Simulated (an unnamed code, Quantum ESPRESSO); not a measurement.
# H-BN-H chair, 1 layer in an electric field, part 3 of 6

Wanted: polarisability and gap of H-BN-H chair, 1 layer against a perpendicular field.

Quantum ESPRESSO 7.5; plane-wave DFT, vdW-DF-cx, GBRV ultrasoft pseudopotentials made under PBE; geometry and cross-check by the unnamed code with PAW datasets.

So far. Step 3 (Self-consistent run: no field): The run needed 12 iterations to bring the estimated error under 1e-09 Ry; the largest force on any atom, held or free, is 0.46 eV/Å. Step 4 (Electrostatic potential): The vacuum is flat to 0.1 meV/Å, so its level is well defined. Inside the slab the curve depends on the local part of the pseudopotentials; only the vacuum level has a meaning of its own.

## Step 5: Band structure: no field

The density is frozen and the levels are solved along a path.

Input file f0.bands.in:

```
&control
  prefix = 'f0.bands'
  outdir = './out'
  pseudo_dir = './pseudo'
  calculation = 'bands'
  tefield = .true.
  dipfield = .true.
/
&system
  ibrav = 0
  nat = 4
  ntyp = 3
  ecutwfc = 40
  ecutrho = 200
  input_dft = 'vdw-df-cx'
  occupations = 'smearing'
  smearing = 'fd'
  degauss = 0.004
  edir = 3
  emaxpos = 0.97
  eopreg = 0.04
  eamp = 0.0
  nbnd = 11
/
&electrons
  conv_thr = 1e-07
  mixing_beta = 0.4
  electron_maxstep = 120
  mixing_mode = 'local-TF'
/
ATOMIC_SPECIES
  H   1.0080  h_pbe_v1.4.uspp.F.UPF
  N   14.0070  n_pbe_v1.2.uspp.F.UPF
  B   10.8100  b_pbe_v1.4.uspp.F.UPF
CELL_PARAMETERS angstrom
  2.59257515293350 0.00000000000000 0.00000000000000
  -1.29628757646675 2.24523594366074 0.00000000000000
  0.00000000000000 0.00000000000000 19.68666666670000
ATOMIC_POSITIONS crystal
  H   0.666666666667 0.333333333333 0.430616446185
  N   0.666666666667 0.333333333333 0.483166682768
  B   0.333333333333 0.666666666667 0.509373097598
  H   0.333333333333 0.666666666667 0.570240319349
K_POINTS crystal_b
4
  0.0000000000 0.0000000000 0.0000000000 14
  0.5000000000 0.0000000000 0.0000000000 14
  0.3333333333 0.3333333333 0.0000000000 14
  0.0000000000 0.0000000000 0.0000000000 1
```

Started as:

```sh
cp -r out/f0.save out/f0.bands.save
cp out/f0.xml out/f0.bands.xml
OMP_NUM_THREADS=1 mpirun -n 4 pw.x -nk 4 -in f0.bands.in > f0.bands.out
```

What it wrote:

```text
[banner, memory and clock lines left out]
Program PWSCF v.7.5 starts

          URL

     Presently no symmetry can be used with electric field

     IMPORTANT: XC functional enforced from input :
     Exchange-correlation= VDW-DF-CX
                           (   1   4  27   0   1   0   0)
     Any further DFT definition will be discarded
     Please, verify this is what you really want

     Atomic positions and unit cell read from directory:
     ./out/f0.bands.save/

     G-vector sticks info

     bravais-lattice index     =            0
     lattice parameter (alat)  =       4.8993  a.u.
     unit-cell volume          =     773.3251 (a.u.)^3
     number of atoms/cell      =            4
     number of atomic types    =            3
     number of electrons       =        10.00
     number of Kohn-Sham states=           11
     kinetic-energy cutoff     =      40.0000  Ry
     charge density cutoff     =     200.0000  Ry
     Exchange-correlation= VDW-DF-CX
                           (   1   4  27   0   1   0   0)

     celldm(1)=   4.899257  celldm(2)=   0.000000  celldm(3)=   0.000000
     celldm(4)=   0.000000  celldm(5)=   0.000000  celldm(6)=   0.000000

     crystal axes: (cart. coord. in units of alat)
               a(1) = (   1.000000   0.000000   0.000000 )
               a(2) = (  -0.500000   0.866025   0.000000 )
               a(3) = (   0.000000   0.000000   7.593480 )

     reciprocal axes: (cart. coord. in units 2 pi/alat)
               b(1) = (  1.000000  0.577350 -0.000000 )
               b(2) = (  0.000000  1.154701  0.000000 )
               b(3) = (  0.000000 -0.000000  0.131692 )

     PseudoPot. # 1 for H  read from file:
     ./pseudo/h_pbe_v1.4.uspp.F.UPF
     Pseudo is Ultrasoft, Zval =  1.0
     Generated by new atomic code, or converted to UPF format
     Using radial grid of  615 points,  2 beta functions with:
                l(1) =   0
                l(2) =   0
     Q(r) pseudized with  8 coefficients,  rinner =    0.700

     PseudoPot. # 2 for N  read from file:
     ./pseudo/n_pbe_v1.2.uspp.F.UPF
     Pseudo is Ultrasoft + core correction, Zval =  5.0
     Generated by new atomic code, or converted to UPF format
     Using radial grid of  729 points,  4 beta functions with:
                l(1) =   0
                l(2) =   0
                l(3) =   1
                l(4) =   1
     Q(r) pseudized with  8 coefficients,  rinner =    0.900   0.900   0.900

     PseudoPot. # 3 for B  read from file:
     ./pseudo/b_pbe_v1.4.uspp.F.UPF
     Pseudo is Ultrasoft + core correction, Zval =  3.0
     Generated by new atomic code, or converted to UPF format
     Using radial grid of  781 points,  4 beta functions with:
                l(1) =   0
                l(2) =   0
                l(3) =   1
                l(4) =   1
     Q(r) pseudized with  8 coefficients,  rinner =    1.100   1.100   1.100

     atomic species   valence    mass     pseudopotential
     H                 1.00     1.00800     H ( 1.00)
     N                 5.00    14.00700     N ( 1.00)
     B                 3.00    10.81000     B ( 1.00)

     No symmetry found

   Cartesian axes

     site n.     atom                  positions (alat units)
         1        H      tau(   1) = (   0.5000000   0.2886751   3.2698772  )
         2        N      tau(   2) = (   0.5000000   0.2886751   3.6689164  )
         3        B      tau(   3) = (  -0.0000000   0.5773503   3.8679143  )
         4        H      tau(   4) = (  -0.0000000   0.5773503   4.3301083  )

     number of k points=    43  Fermi-Dirac smearing, width (Ry)=  0.0040
                       cart. coord. in units 2pi/alat
        k(    1) = (   0.0000000   0.0000000   0.0000000), wk =   0.0465116
        k(    2) = (   0.0357143   0.0206197   0.0000000), wk =   0.0465116
        k(    3) = (   0.0714286   0.0412393   0.0000000), wk =   0.0465116
        k(    4) = (   0.1071429   0.0618590   0.0000000), wk =   0.0465116
        k(    5) = (   0.1428571   0.0824786   0.0000000), wk =   0.0465116
        k(    6) = (   0.1785714   0.1030983   0.0000000), wk =   0.0465116
        k(    7) = (   0.2142857   0.1237179   0.0000000), wk =   0.0465116
        k(    8) = (   0.2500000   0.1443376   0.0000000), wk =   0.0465116
        k(    9) = (   0.2857143   0.1649572   0.0000000), wk =   0.0465116
        k(   10) = (   0.3214286   0.1855769   0.0000000), wk =   0.0465116
        k(   11) = (   0.3571429   0.2061965   0.0000000), wk =   0.0465116
        k(   12) = (   0.3928571   0.2268162   0.0000000), wk =   0.0465116
        k(   13) = (   0.4285714   0.2474358   0.0000000), wk =   0.0465116
        k(   14) = (   0.4642857   0.2680555   0.0000000), wk =   0.0465116
        k(   15) = (   0.5000000   0.2886751   0.0000000), wk =   0.0465116
        k(   16) = (   0.4880952   0.3092948   0.0000000), wk =   0.0465116
        k(   17) = (   0.4761905   0.3299144   0.0000000), wk =   0.0465116
        k(   18) = (   0.4642857   0.3505341   0.0000000), wk =   0.0465116
        k(   19) = (   0.4523810   0.3711537   0.0000000), wk =   0.0465116
        k(   20) = (   0.4404762   0.3917734   0.0000000), wk =   0.0465116
        k(   21) = (   0.4285714   0.4123930   0.0000000), wk =   0.0465116
        k(   22) = (   0.4166667   0.4330127   0.0000000), wk =   0.0465116
        k(   23) = (   0.4047619   0.4536324   0.0000000), wk =   0.0465116
        k(   24) = (   0.3928571   0.4742520   0.0000000), wk =   0.0465116
        k(   25) = (   0.3809524   0.4948717   0.0000000), wk =   0.0465116
        k(   26) = (   0.3690476   0.5154913   0.0000000), wk =   0.0465116
        k(   27) = (   0.3571429   0.5361110   0.0000000), wk =   0.0465116
        k(   28) = (   0.3452381   0.5567306   0.0000000), wk =   0.0465116
        k(   29) = (   0.3333333   0.5773503   0.0000000), wk =   0.0465116
        k(   30) = (   0.3095238   0.5361110   0.0000000), wk =   0.0465116
        k(   31) = (   0.2857143   0.4948717   0.0000000), wk =   0.0465116
        k(   32) = (   0.2619048   0.4536324   0.0000000), wk =   0.0465116
        k(   33) = (   0.2380952   0.4123930   0.0000000), wk =   0.0465116
        k(   34) = (   0.2142857   0.3711537   0.0000000), wk =   0.0465116
        k(   35) = (   0.1904762   0.3299144   0.0000000), wk =   0.0465116
        k(   36) = (   0.1666667   0.2886751   0.0000000), wk =   0.0465116
        k(   37) = (   0.1428571   0.2474358   0.0000000), wk =   0.0465116
        k(   38) = (   0.1190476   0.2061965   0.0000000), wk =   0.0465116
        k(   39) = (   0.0952381   0.1649572   0.0000000), wk =   0.0465116
        k(   40) = (   0.0714286   0.1237179   0.0000000), wk =   0.0465116
[...]
Computed dipole along edir(3) :
        Dipole               -0.2654 Ry au,         -0.6745 Debye
        Dipole field         -0.0043 Ry au,

        Potential amp.        0.3080 Ry
        Total length         35.7143 bohr

     Starting wfcs are   10 randomized atomic wfcs +    1 random wfcs

     Band Structure Calculation
     Davidson diagonalization with overlap

     ethr =  1.00E-09,  avg # of iterations = 42.9

     End of band structure calculation

          k = 0.0000 0.0000 0.0000 (  3267 PWs)   bands (ev):

   -21.5760 -12.3141  -5.7839  -4.1463  -4.1463  -1.6341  -0.3468   1.2537
     2.7870   3.5718   4.3740

          k = 0.0357 0.0206 0.0000 (  3251 PWs)   bands (ev):

   -21.5527 -12.2918  -5.7672  -4.2656  -4.1860  -1.6012  -0.3111   1.2883
     2.8234   3.6012   4.4112

          k = 0.0714 0.0412 0.0000 (  3241 PWs)   bands (ev):

   -21.4829 -12.2254  -5.7197  -4.6040  -4.3004  -1.5029  -0.2041   1.3921
     2.9324   3.6883   4.5222

          k = 0.1071 0.0619 0.0000 (  3249 PWs)   bands (ev):

   -21.3677 -12.1165  -5.6560  -5.1052  -4.4774  -1.3400  -0.0260   1.5646
     3.1132   3.8303   4.7057

          k = 0.1429 0.0825 0.0000 (  3283 PWs)   bands (ev):

   -21.2087 -11.9679  -5.8473  -5.4508  -4.7001  -1.1138   0.2231   1.8052
     3.3639   4.0220   4.9598

          k = 0.1786 0.1031 0.0000 (  3279 PWs)   bands (ev):

   -21.0084 -11.7840  -6.5318  -5.3616  -4.9507  -0.8262   0.5429   2.1124
     3.6804   4.2547   5.2798

          k = 0.2143 0.1237 0.0000 (  3287 PWs)   bands (ev):

   -20.7706 -11.5717  -7.2860  -5.2296  -5.2123  -0.4796   0.9332   2.4840
     4.0502   4.5158   5.6247

          k = 0.2500 0.1443 0.0000 (  3279 PWs)   bands (ev):

   -20.5005 -11.3420  -8.0453  -5.4706  -5.0952  -0.0773   1.3933   2.9157
     4.4240   4.8080   5.7579

          k = 0.2857 0.1650 0.0000 (  3276 PWs)   bands (ev):

   -20.2057 -11.1156  -8.7682  -5.7137  -4.9739   0.3769   1.9223   3.3971
     4.6720   5.2075   5.9187

          k = 0.3214 0.1856 0.0000 (  3290 PWs)   bands (ev):

   -19.8968 -10.9401  -9.3932  -5.9325  -4.8781   0.8778   2.5176   3.8967
     4.8121   5.7034   6.2513

          k = 0.3571 0.2062 0.0000 (  3312 PWs)   bands (ev):

   -19.5889 -10.9379  -9.7870  -6.1198  -4.8156   1.4187   3.1713   4.3092
     5.0567   6.1793   6.7640

          k = 0.3929 0.2268 0.0000 (  3308 PWs)   bands (ev):

   -19.3025 -11.1999  -9.8489  -6.2704  -4.7868   1.9881   3.8440   4.5590
     5.5635   6.5659   7.0981

          k = 0.4286 0.2474 0.0000 (  3302 PWs)   bands (ev):

   -19.0642 -11.5360  -9.7581  -6.3805  -4.7834   2.5598   4.3123   4.9778
     6.1842   6.3052   7.0741

          k = 0.4643 0.2681 0.0000 (  3304 PWs)   bands (ev):

   -18.9039 -11.7811  -9.6677  -6.4475  -4.7908   3.0587   4.4762   5.5758
     5.8222   6.8187   7.4499

          k = 0.5000 0.2887 0.0000 (  3288 PWs)   bands (ev):

   -18.8470 -11.8691  -9.6328  -6.4700  -4.7953   3.2844   4.5522   5.3082
     6.6032   6.7223   7.1964

          k = 0.4881 0.3093 0.0000 (  3310 PWs)   bands (ev):

   -18.8426 -11.8610  -9.6292  -6.5100  -4.7922   3.3064   4.5600   5.3394
     6.6202   6.7343   7.2050

          k = 0.4762 0.3299 0.0000 (  3310 PWs)   bands (ev):

   -18.8295 -11.8369  -9.6187  -6.6271  -4.7831   3.3697   4.5831   5.4304
     6.6722   6.7704   7.2309

          k = 0.4643 0.3505 0.0000 (  3315 PWs)   bands (ev):

   -18.8080 -11.7968  -9.6015  -6.8132  -4.7688   3.4672   4.6197   5.5729
     6.7615   6.8312   7.2735

          k = 0.4524 0.3712 0.0000 (  3323 PWs)   bands (ev):

   -18.7786 -11.7408  -9.5784  -7.0566  -4.7499   3.5903   4.6675   5.7505
     6.8847   6.9243   7.3330

          k = 0.4405 0.3918 0.0000 (  3335 PWs)   bands (ev):

   -18.7423 -11.6692  -9.5503  -7.3443  -4.7275   3.7317   4.7229   5.9385
     7.0062   7.0847   7.4137

          k = 0.4286 0.4124 0.0000 (  3323 PWs)   bands (ev):

   -18.7002 -11.5823  -9.5185  -7.6626  -4.7027   3.8864   4.7812   6.1111
     7.1350   7.2790   7.5366

          k = 0.4167 0.4330 0.0000 (  3333 PWs)   bands (ev):

   -18.6536 -11.4805  -9.4853  -7.9984  -4.6769   4.0513   4.8362   6.2521
     7.2819   7.4438   7.7363

          k = 0.4048 0.4536 0.0000 (  3339 PWs)   bands (ev):

   -18.6043 -11.3644  -9.4542  -8.3382  -4.6513   4.2237   4.8813   6.3603
     7.4470   7.5864   7.9774

          k = 0.3929 0.4743 0.0000 (  3351 PWs)   bands (ev):

   -18.5544 -11.2350  -9.4327  -8.6656  -4.6274   4.3990   4.9123   6.4480
     7.6305   7.7416   8.2008

          k = 0.3810 0.4949 0.0000 (  3357 PWs)   bands (ev):

   -18.5065 -11.0940  -9.4432  -8.9504  -4.6064   4.5657   4.9348   6.5323
     7.8335   7.9094   8.3823

          k = 0.3690 0.5155 0.0000 (  3349 PWs)   bands (ev):

   -18.4634 -10.9447  -9.5444  -9.1251  -4.5894   4.6916   4.9792   6.6225
     8.0153   8.0845   8.5168

          k = 0.3571 0.5361 0.0000 (  3359 PWs)   bands (ev):

   -18.4283 -10.7944  -9.7393  -9.1749  -4.5772   4.7394   5.0807   6.7111
     8.0143   8.3319   8.6683

          k = 0.3452 0.5567 0.0000 (  3369 PWs)   bands (ev):

   -18.4047 -10.6638  -9.9236  -9.1799  -4.5700   4.7420   5.1949   6.7712
     7.9067   8.6075   8.8839

          k = 0.3333 0.5774 0.0000 (  3375 PWs)   bands (ev):

   -18.3961 -10.6059 -10.0031  -9.1785  -4.5677   4.7393   5.2479   6.7841
     7.8530   8.8407   9.0095

          k = 0.3095 0.5361 0.0000 (  3359 PWs)   bands (ev):

   -18.4365 -10.7484  -9.7626  -9.1924  -4.5753   4.6931   5.0446   6.8782
     7.6682   8.2183   8.7744

          k = 0.2857 0.4949 0.0000 (  3347 PWs)   bands (ev):

   -18.5677 -10.8722  -9.4061  -9.1687  -4.5935   4.0933   5.1129   6.4871
     7.2602   7.6877   8.6184

          k = 0.2619 0.4536 0.0000 (  3349 PWs)   bands (ev):

   -18.7913 -10.8541  -9.4229  -8.7444  -4.6190   3.2772   5.4102   5.4292
     6.6875   7.3016   8.4276

          k = 0.2381 0.4124 0.0000 (  3333 PWs)   bands (ev):

   -19.0909 -10.7452  -9.4947  -8.2004  -4.6561   2.4732   4.4106   5.7242
     5.8570   6.8142   7.7700

          k = 0.2143 0.3712 0.0000 (  3305 PWs)   bands (ev):

   -19.4396 -10.7011  -9.3944  -7.6278  -4.7153   1.7252   3.5034   4.9070
     5.9937   6.4520   6.9070

          k = 0.1905 0.3299 0.0000 (  3269 PWs)   bands (ev):

   -19.8091 -10.8347  -9.0113  -7.0469  -4.8056   1.0452   2.6932   4.1518
     5.4972   6.1127   6.7172

          k = 0.1667 0.2887 0.0000 (  3279 PWs)   bands (ev):

   -20.1751 -11.0783  -8.4205  -6.4754  -4.9285   0.4365   1.9799   3.4820
     4.9672   5.4426   6.7155

          k = 0.1429 0.2474 0.0000 (  3289 PWs)   bands (ev):

   -20.5190 -11.3535  -7.7114  -5.9343  -5.0736  -0.0992   1.3625   2.8975
     4.4527   4.9130   6.1126

          k = 0.1190 0.2062 0.0000 (  3271 PWs)   bands (ev):

   -20.8269 -11.6204  -6.9418  -5.4692  -5.1990  -0.5596   0.8405   2.3993
     3.9703   4.5021   5.5890

          k = 0.0952 0.1650 0.0000 (  3277 PWs)   bands (ev):

   -21.0893 -11.8576  -6.1673  -5.4202  -4.9592  -0.9418   0.4133   1.9889
     3.5536   4.1743   5.1556

          k = 0.0714 0.1237 0.0000 (  3261 PWs)   bands (ev):

   -21.2992 -12.0522  -5.6448  -5.3238  -4.6164  -1.2425   0.0809   1.6682
     3.2212   3.9158   4.8158

          k = 0.0476 0.0825 0.0000 (  3249 PWs)   bands (ev):

   -21.4521 -12.1962  -5.6999  -4.7378  -4.3580  -1.4593  -0.1566   1.4382
     2.9808   3.7268   4.5714

          k = 0.0238 0.0412 0.0000 (  3253 PWs)   bands (ev):

   -21.5449 -12.2844  -5.7618  -4.3040  -4.1996  -1.5903  -0.2992   1.2999
     2.8355   3.6109   4.4236

          k = 0.0000 0.0000 0.0000 (  3267 PWs)   bands (ev):

   -21.5760 -12.3141  -5.7839  -4.1463  -4.1463  -1.6341  -0.3468   1.2537
     2.7870   3.5718   4.3740

     XML data file, pseudopotentials, collected wavefunctions

Note: The following floating-point exceptions are signalling: IEEE_UNDERFLOW_FLAG
Note: The following floating-point exceptions are signalling: IEEE_UNDERFLOW_FLAG
Note: The following floating-point exceptions are signalling: IEEE_UNDERFLOW_FLAG
Note: The following floating-point exceptions are signalling: IEEE_UNDERFLOW_FLAG
```

Read from the output:

- conduction bottom, on the run's zero: -1.634 eV
- gap by band count: 2.512 eV

Band numbers count within the set of bands kept for display. The electronic bands at the labelled points (eV, zero at the highest filled level of the SCF mesh; v1 is the highest filled band, c1 the lowest empty one):

| point | v4 | v3 | v2 | v1 | c1 | c2 | c3 | c4 |
| --- | --- | --- | --- | --- | --- | --- | --- | --- |
| Γ | -8.17 | -1.64 | 0.00 | 0.00 | 2.51 | 3.80 | 5.40 | 6.93 |
| M | -7.72 | -5.49 | -2.32 | -0.65 | 7.43 | 8.70 | 9.45 | 10.75 |
| K | -6.46 | -5.86 | -5.03 | -0.42 | 8.89 | 9.39 | 10.93 | 12.00 |
| Γ | -8.17 | -1.64 | 0.00 | 0.00 | 2.51 | 3.80 | 5.40 | 6.93 |

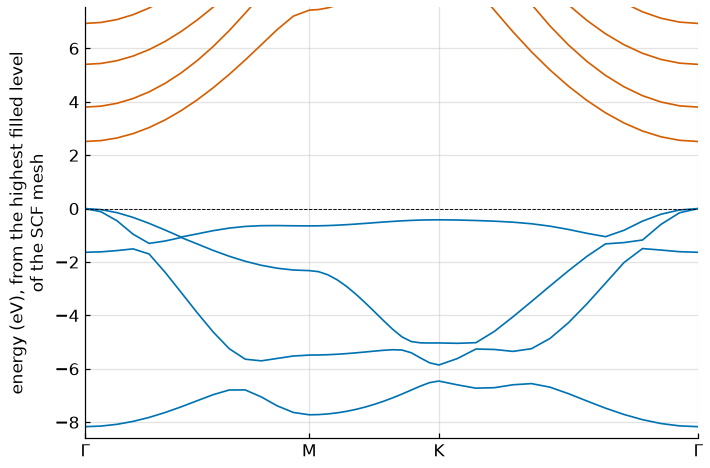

Electronic bands along the path; lines of filled and empty bands in two colours.

Along this path the valence top lies at Γ and the conduction bottom at Γ.

## Step 6: Self-consistent run: field 0.1 V/Å

eamp is the field in Hartree atomic units (1 a.u. = 51.42 V/Å). With dipfield on, it is the field in the vacuum beside an isolated sheet. The run starts from the density of the one before.

Input file f1.in:

```
&control
  prefix = 'f1'
  outdir = './out'
  pseudo_dir = './pseudo'
  calculation = 'scf'
  tprnfor = .true.
  tefield = .true.
  dipfield = .true.
/
&system
  ibrav = 0
  nat = 4
  ntyp = 3
  ecutwfc = 40
  ecutrho = 200
  input_dft = 'vdw-df-cx'
  occupations = 'smearing'
  smearing = 'fd'
  degauss = 0.004
  edir = 3
  emaxpos = 0.97
  eopreg = 0.04
  eamp = 0.00194469
/
&electrons
  conv_thr = 1e-09
  mixing_beta = 0.4
  electron_maxstep = 120
  mixing_mode = 'plain'
  startingpot = 'file'
/
ATOMIC_SPECIES
  H   1.0080  h_pbe_v1.4.uspp.F.UPF
  N   14.0070  n_pbe_v1.2.uspp.F.UPF
  B   10.8100  b_pbe_v1.4.uspp.F.UPF
CELL_PARAMETERS angstrom
  2.59257515293350 0.00000000000000 0.00000000000000
  -1.29628757646675 2.24523594366074 0.00000000000000
  0.00000000000000 0.00000000000000 19.68666666670000
ATOMIC_POSITIONS crystal
  H   0.666666666667 0.333333333333 0.430616446185
  N   0.666666666667 0.333333333333 0.483166682768
  B   0.333333333333 0.666666666667 0.509373097598
  H   0.333333333333 0.666666666667 0.570240319349
K_POINTS automatic
  12 12 1 0 0 0
```

Started as:

```sh
cp -r out/f0.save out/f1.save
OMP_NUM_THREADS=1 mpirun -n 4 pw.x -nk 4 -in f1.in > f1.out
```

What it wrote:

```text
[banner, memory and clock lines left out]
Program PWSCF v.7.5 starts
[...]
number of electrons       =        10.00
     number of Kohn-Sham states=            9
     kinetic-energy cutoff     =      40.0000  Ry
     charge density cutoff     =     200.0000  Ry
[...]
number of k points=    74  Fermi-Dirac smearing, width (Ry)=  0.0040
[...]
Dense  grid:    36719 G-vectors     FFT dimensions: (  24,  24, 180)
[...]
The initial density is read from file :
[...]
negative rho (up, down):  2.657E-04 0.000E+00
[...]
Starting wfcs are   10 randomized atomic wfcs
[...]
negative rho (up, down):  2.634E-04 0.000E+00
[...]
estimated scf accuracy    <       0.00050212 Ry
[...]
negative rho (up, down):  2.636E-04 0.000E+00
[...]
estimated scf accuracy    <       0.00021289 Ry
[...]
negative rho (up, down):  2.634E-04 0.000E+00
[...]
estimated scf accuracy    <       0.00000099 Ry
[...]
negative rho (up, down):  2.633E-04 0.000E+00
[...]
estimated scf accuracy    <       0.00000018 Ry
[...]
negative rho (up, down):  2.632E-04 0.000E+00
[...]
estimated scf accuracy    <       0.00000004 Ry
[...]
negative rho (up, down):  2.632E-04 0.000E+00
[...]
estimated scf accuracy    <          3.6E-09 Ry
[...]
negative rho (up, down):  2.632E-04 0.000E+00
[...]
Computed dipole along edir(3) :
        Dipole               -0.2443 Ry au,         -0.6209 Debye
        Dipole field         -0.0040 Ry au,
        E field amplitude [Ha a.u.]:  1.9447E-03
        Potential amp.        0.4224 Ry
        Total length         35.7143 bohr
[...]
the Fermi energy is    -2.8724 ev
!    total energy              =     -29.00939096 Ry
     estimated scf accuracy    <          1.7E-10 Ry
     smearing contrib. (-TS)   =      -0.00000000 Ry
     internal energy E=F+TS    =     -29.00939096 Ry
[...]
one-electron contribution =    -281.34944217 Ry
     hartree contribution      =     142.67220978 Ry
     xc contribution           =      -9.87061500 Ry
     ewald contribution        =     119.53653673 Ry
     electric field correction =       0.00191971 Ry
     convergence has been achieved in   7 iterations
     negative rho (up, down):  2.632E-04 0.000E+00
[...]
Total force =     0.024938     Total SCF correction =     0.000032
[...]
```

This step gave:

```
free energy                          : -394.6929 eV
Fermi energy                         : -2.872 eV
dipole along the normal              : -0.1293 e·Å
valence top, on the run's zero       : -4.145 eV
conduction bottom, on the run's zero : -1.841 eV
gap by band count                    : 2.303 eV
```

The dipole goes from -0.1404 to -0.1293 e Å, 0.1116 e Å per V/Å.

## Step 7: Electrostatic potential

Input file f1.pot.in:

```
&inputpp
  prefix = 'f1'
  outdir = './out'
  filplot = 'f1.pot.dat'
  plot_num = 11
/
```

Started as:

```sh
OMP_NUM_THREADS=1 mpirun -n 4 pp.x -in f1.pot.in > f1.pot.out
```

Numbers from this step:

* slope of the potential above: 0.1000 eV/Å
* upper vacuum line continued to the top atoms, over the valence top: 8.286 eV
* slope of the potential below: 0.09996 eV/Å
* lower vacuum line continued to the bottom atoms, over the valence top: 3.993 eV

The slope in the vacuum is 0.100 eV/Å for an applied 0.10 V/Å, as it should be.

[end of part 3 of 6]

[Logs are printed without paths, hosts, clocks, repeated set-up lines and the standing remarks that a program may print on its own settings, such as how far it seeks lower states.]

[Hosts, paths, dates, database ids (printed as entryN), source tags and the programs' standing remarks are cut or masked in the printed files.]

[Maps of the electrostatic potential energy from the unnamed code leave out the sawtooth potential of an applied field or a dipole correction, so their vacuum need not be flat; planar profiles and work functions include it.]
